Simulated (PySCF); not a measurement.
# C2H7GaO (SMILES CC[O][GaH2]) at 3 levels

We compute a comparison of 3 runs (HF/def2-SVP, TPSS/6-31G**, MP2/def2-SVP) of C2H7GaO. 

Program for the calculation: PySCF 2.14.0.

1 further run of the same task is left out (set aside as unsound or not needed).

### 1 The molecule

C2H7GaO: 11 atoms, total charge 0, spin state singlet. As SMILES, `CC[O][GaH2]`. The coordinates come from a PBE0-D4/def2-TZVP relaxation. This is one conformer, not always the lowest.

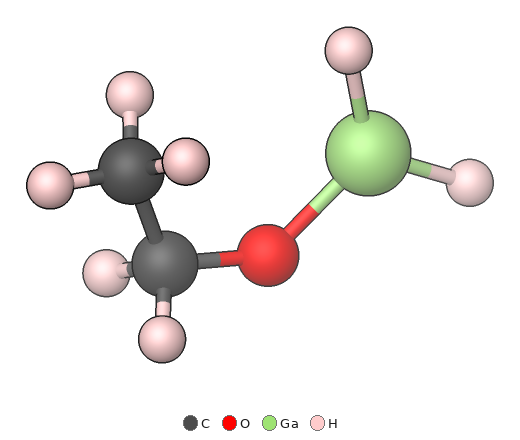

The structure, seen from a chosen angle (carbon dark grey, oxygen red, gallium green, hydrogen pink).

### 2 Energy and gradient at HF/def2-SVP (run 1)

File calc.py:

```python
import pyscf.grad
from pyscf import gto, scf

mol = gto.Mole()
mol.atom = '''
C     -0.350000     1.241000     0.150900
C     -0.953100    -0.089400     0.543000
O     -0.214800    -1.221800     0.168500
Ga     1.330300    -1.387400    -0.699400
H     -0.996200     2.056600     0.485600
H      0.634400     1.384000     0.605500
H     -0.236700     1.325400    -0.933600
H     -1.089200    -0.118800     1.632300
H     -1.955000    -0.177300     0.102100
H      2.110300    -0.126600    -1.189100
H      1.720000    -2.885700    -0.865800
'''
mol.charge = 0
mol.basis = 'def2-svp'
mol.max_memory = 1860
mol.verbose = 3
mol.build()

mf = scf.RHF(mol)
mf.conv_tol = 1e-10
mf.kernel()
if not mf.converged:
    mf = mf.newton().run(mf.mo_coeff, mf.mo_occ)

etot = mf.e_tot
print('E(%s) = %.9f' % ('HF', etot))
grad = mf.Gradients().kernel()
mf.analyze()
```

Command:

```bash
$ OMP_NUM_THREADS=1 python calc.py
```

Output:

```text
converged SCF energy = -2077.55950205292
[... 23 lines left out ...]
MO #14  energy= -1.20602275827976  occ= 2
[... 18 lines left out ...]
MO #33  energy= 0.192170116553314  occ= 0
[... 18 lines left out ...]
MO #52  energy= 0.793267654006474  occ= 0
[... 18 lines left out ...]
MO #71  energy= 1.74246459116596   occ= 0
[... 18 lines left out ...]
MO #90  energy= 2.41371390915901   occ= 0
[... 18 lines left out ...]
MO #109 energy= 3.8186642957743    occ= 0
[... 12 lines left out ...]
Dipole moment(X, Y, Z, Debye):  0.54065,  1.34577, -0.35232
```

Wall time 19 s (1 thread of Intel Xeon at 2.70GHz, shared host); peak memory 0.25 GiB.

### 3 Energy and gradient at TPSS/6-31G(d,p) (spherical functions) (run 2)

File job.py:

```python
import pyscf.grad
from pyscf import gto, dft

mol = gto.M(
    atom=[
    ('C', (-0.350000, 1.241000, 0.150900)),
    ('C', (-0.953100, -0.089400, 0.543000)),
    ('O', (-0.214800, -1.221800, 0.168500)),
    ('Ga', (1.330300, -1.387400, -0.699400)),
    ('H', (-0.996200, 2.056600, 0.485600)),
    ('H', (0.634400, 1.384000, 0.605500)),
    ('H', (-0.236700, 1.325400, -0.933600)),
    ('H', (-1.089200, -0.118800, 1.632300)),
    ('H', (-1.955000, -0.177300, 0.102100)),
    ('H', (2.110300, -0.126600, -1.189100)),
    ('H', (1.720000, -2.885700, -0.865800)),
],
    basis='6-31g**',
    verbose=4,
    max_memory=1860,
    charge=0,
)

ks = dft.RKS(mol)
ks.xc = 'tpss'
ks.conv_tol = 1e-10
ks.grids.level = 5
ks.kernel()
if not ks.converged:
    ks = ks.newton().run(ks.mo_coeff, ks.mo_occ)

e_final = ks.e_tot
print(f'total energy: {e_final:.8f} hartree')
grad = ks.Gradients().kernel()
ks.analyze()
```

Command:

```bash
$ OMP_NUM_THREADS=1 python job.py
```

Output:

```text
PySCF version 2.14.0

[... 115 lines left out ...]
MO #9   energy= -5.35001074175084  occ= 2
[... 19 lines left out ...]
MO #29  energy= -0.232071325501431 occ= 2
[... 19 lines left out ...]
MO #49  energy= 0.535428553066395  occ= 0
[... 19 lines left out ...]
MO #69  energy= 1.46830173438068   occ= 0
[... 19 lines left out ...]
MO #89  energy= 2.43931580181214   occ= 0
[... 19 lines left out ...]
MO #109 energy= 3.54388753705935   occ= 0
[... 123 lines left out ...]
Dipole moment(X, Y, Z, Debye):  0.04054,  1.27249, -0.06862
```

It took 81 s on 1 thread of Intel Xeon at 2.70GHz, shared host; peak memory 1.1 GiB.

### 4 Energy and gradient at MP2/def2-SVP (run 3)

File run.py:

```python
from pyscf import gto, mp

molecule = gto.M(
    atom='''
C   -0.350000   1.241000   0.150900
C   -0.953100  -0.089400   0.543000
O   -0.214800  -1.221800   0.168500
Ga   1.330300  -1.387400  -0.699400
H   -0.996200   2.056600   0.485600
H    0.634400   1.384000   0.605500
H   -0.236700   1.325400  -0.933600
H   -1.089200  -0.118800   1.632300
H   -1.955000  -0.177300   0.102100
H    2.110300  -0.126600  -1.189100
H    1.720000  -2.885700  -0.865800
''',
    verbose=4,
    basis='def2-svp',
    max_memory=1860,
    spin=0,
)

calc0 = molecule.RHF()
calc0.conv_tol = 1e-10
calc0.kernel()
if not calc0.converged:
    calc0 = calc0.newton().run(calc0.mo_coeff, calc0.mo_occ)

pt = mp.MP2(calc0, frozen=12).run()
e_final = pt.e_tot
print('Final energy', e_final)
grad = pt.nuc_grad_method().kernel()
calc0.analyze()
```

Command:

```bash
$ OMP_NUM_THREADS=1 python run.py
```

Output:

```text
PySCF version 2.14.0

[... 100 lines left out ...]
MO #9   energy= -6.39799454850039  occ= 2
[... 19 lines left out ...]
MO #29  energy= -0.416175135320965 occ= 2
[... 19 lines left out ...]
MO #49  energy= 0.626843950591052  occ= 0
[... 19 lines left out ...]
MO #69  energy= 1.63496810919398   occ= 0
[... 19 lines left out ...]
MO #89  energy= 2.38446628905505   occ= 0
[... 19 lines left out ...]
MO #109 energy= 3.8186642957743    occ= 0
[... 123 lines left out ...]
Dipole moment(X, Y, Z, Debye):  0.54065,  1.34577, -0.35232
```

Run time: 30 s. Hardware: 1 thread of Intel Xeon at 2.70GHz, shared host; peak memory 1.4 GiB.

### 5 Overview of the runs

| run | level | integration grid | frozen core orbitals | energy (Eh) | dipole moment (D) of the reference | HOMO energy (eV) | LUMO energy (eV) | wall time |
| --- | --- | --- | --- | --- | --- | --- | --- | --- |
| 1 | HF/def2-SVP | – | – | -2077.559502 | 1.49 | -11.32 | 1.69 | 19 s |
| 2 | TPSS/6-31G** (spherical functions) | 5 | – | -2080.242864 | 1.27 | -6.31 | -1.68 | 81 s |
| 3 | MP2/def2-SVP | – | 12 | -2078.251751 | 1.49 | -11.32 | 1.69 | 30 s |

### 6 Outcome

| quantity | value |
| --- | --- |
| run 3: total energy | -2078.25175 Eh |
| run 3: dipole moment (Hartree–Fock density) | 1.49 D |
| run 3: HOMO energy (Hartree–Fock orbitals) | -11.32 eV |
| run 3: LUMO energy (Hartree–Fock orbitals) | 1.69 eV |
| run 3: HOMO–LUMO gap (Hartree–Fock orbitals) | 13.01 eV |
| run 3: correlation energy (12 core orbitals frozen) | -692.2 mEh |
| run 3: largest force on an atom | 0.239 eV/Å |

All runs together took 2.2 min, the longest 81 s.
